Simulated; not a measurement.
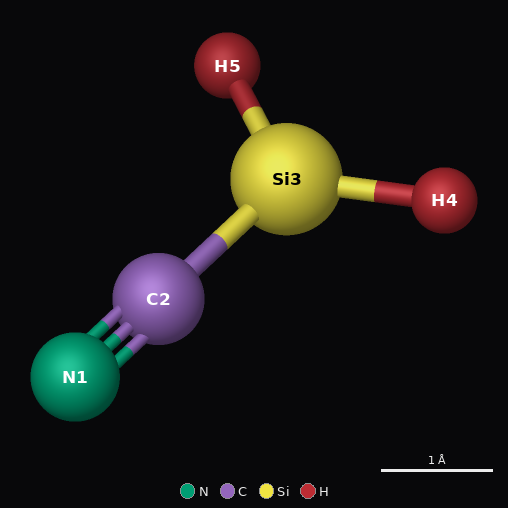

State: charge +1, singlet. Computed geometry: PBE0-D4/def2-TZVP optimisation. No frequency run is at hand to confirm it as a minimum.

Estimate the angles N1–C2–Si3, C2–Si3–H4, H4–Si3–H5.

```tsv
angle	degrees
N1–C2–Si3	180.0
C2–Si3–H4	117.8
H4–Si3–H5	124.5
```

Cost: the PBE0-D4/def2-TZVP relaxation behind this (5 atoms in its input) needed 7.5 s of wall time on 2 threads of Arm Neoverse V1. The host was shared with other jobs. The program was a development build.
